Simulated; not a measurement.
# MnCo: the cost of one run

Program: an electronic-structure code. Level of theory: DFT PBE, scalar-relativistic, plane waves, PAW. These are calculated values, not measurements.

**1. The structure to begin with**

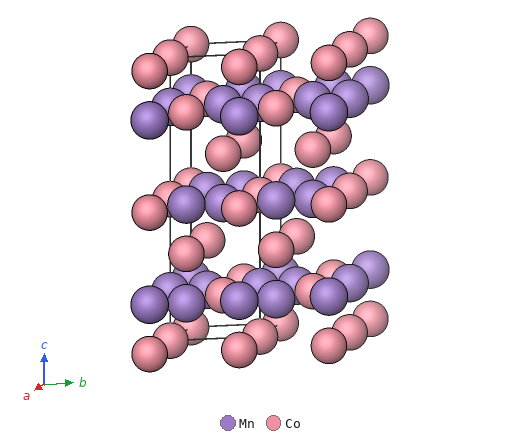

Start, viewed slightly off an axis; manganese light purple, cobalt pink. 2×2×1 cells are drawn. Atoms on the faces are drawn again on the opposite ones. The cell drawn here is the conventional one.

Structure file:

```cif
data_structure
_symmetry_space_group_name_H-M 'P 1'
_symmetry_Int_Tables_number 1
_cell_length_a 4.3662
_cell_length_b 4.3662
_cell_length_c 4.3662
_cell_angle_alpha 50.664
_cell_angle_beta 50.664
_cell_angle_gamma 50.664
_cell_volume 45.89
loop_
_atom_site_label
_atom_site_type_symbol
_atom_site_fract_x
_atom_site_fract_y
_atom_site_fract_z
_atom_site_occupancy
Mn1 Mn 0.17436 0.17436 0.17436 1
Mn2 Mn 0.82564 0.82564 0.82564 1
Co1 Co 0.50000 0.50000 0.50000 1
Co2 Co 0.00000 0.00000 0.00000 1
```

A structure generator made this guess: random cell by space group and Wyckoff sites (R-3m, No. 166). The dimensions are guesses.

**2. The guess as it stands, on a coarse mesh**

input.yaml reads:

```yaml
crystal:
  lattice:
    - [1.86815142, 1.07857773, 3.7961034]
    - [-1.86815142, 1.07857773, 3.7961034]
    - [0.0, -2.15715546, 3.7961034]
  atoms:
    - { symbol: Mn, position: [0.17435677, 0.17435677, 0.17435677], spin: 4.0 }
    - { symbol: Mn, position: [0.82564323, 0.82564323, 0.82564323], spin: 4.0 }
    - { symbol: Co, position: [0.5, 0.5, 0.5], spin: 3.0 }
    - { symbol: Co, position: [0.0, 0.0, 0.0], spin: 3.0 }
basis:
  ecutwfc: 420
kpoints:
  mp_grid: { grid: [6, 6, 6] }
hamiltonian:
  xc: pbe
scf:
  occupations: { method: gaussian, width: 0.1 }
  lower_state_search: "off"
output:
  forces: true
  stress: true
  eigenvalues: true
  populations: true
magnetization:
  spin_polarized: true
```

Run with:

```sh
$ dft run input.yaml --threads 1 --pin off --max-ram 2560MiB --backend cpu --events-out ev --progress --plain --runs-dir out
```

What time and memory should one allow on 1 thread of AMD EPYC 7R43 (Zen 3), shared host?

About 15 s, with a peak of 0.46 GiB.
